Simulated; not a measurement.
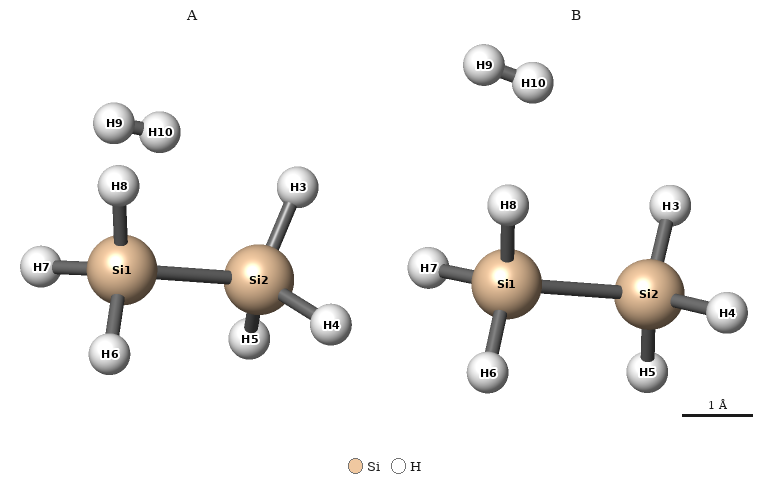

Two geometries of Si2H8, drawn at one scale. One is the start of a relaxation, the other its converged end. A ball-and-stick model, seen from a free direction.

All numbers below come from RKS PBE-D4/6-31G*. Settings: no spin polarisation; force threshold 0.03 eV/Å; at most 50 steps.

Which geometry has the lower energy?

Structure B is the relaxed one. The run was meant to prepare an end point of a later path (reaction) calculation, from a guessed geometry; whether the relaxed structure still is that end point isn't judged here. H9 moves most after the best rigid fit: 0.92 Å. Largest moves by element: H 0.92 Å, Si 0.24 Å. Among the contacts that change: Si1–Si2 2.258 → 2.348 Å, H9–H10 0.711 → 0.751 Å. Among the angles between lasting bonds that change: Si1–Si2–H3 113.9° → 110.8°. Among other motions, groups turn about Si1–Si2 by about 25°. The energy falls by 0.248 eV in 13 accepted moves (14 points after the start). Largest force component: 1.6 eV/Å at the start, 0.0021 eV/Å at the end. The line search rejected the trial step at point 6 of the run, counted from 0. The forces were under the threshold at step 5 (counted from 0), but the run went on from there. Cost: 14 s on 1 thread of AMD EPYC 9R45 96-Core Processor (Zen 5) (shared host), peak memory 0.12 GiB.
